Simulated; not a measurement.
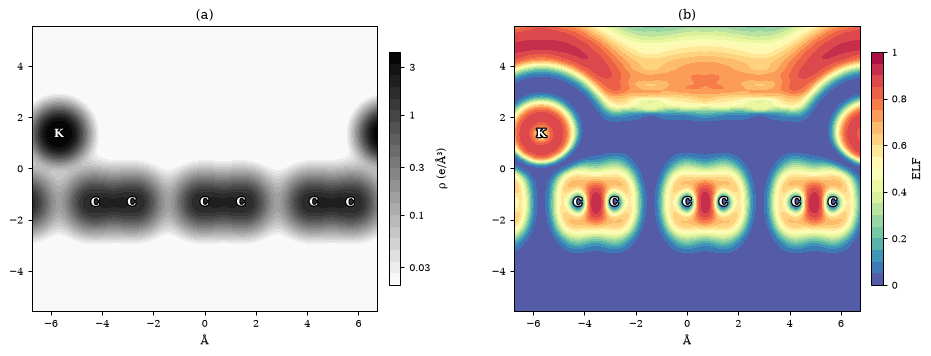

The picture shows: KC18 (slab). (a) valence pseudo-density; (b) electron localisation function on the (110) plane of the calculation cell, a cut from vacuum to vacuum.

Computed without spin polarisation.

The calculation used DFT PBE, scalar-relativistic, plane waves, PAW.

The density is the valence pseudo-density of a PAW calculation; it isn't the true density close to the nuclei.

Read the bonding off the picture.

Answer.
- The section cuts through C and K sites.
- C–C (1.42 Å): the density is about 2 e/Å³ at the midpoint; the ELF peaks at about 0.95 between the atoms.
- K–C (3.04 Å): ρ at the midpoint is about 0.08 e/Å³; the ELF is about 0.05 at the midpoint (no shared electron pair shows on this line).
- The density dies away to nearly zero in the vacuum.
- The features right at K lie inside the PAW spheres, where the map follows smoothed inner orbitals and isn't to be read closely.

The PBE relaxation behind this (19 atoms in its input) took 24 s of wall time on 8 threads of Intel Xeon Platinum 8488C (Sapphire Rapids), with a peak memory of 2.6 GiB. The host was shared with other jobs. The program was a development build.
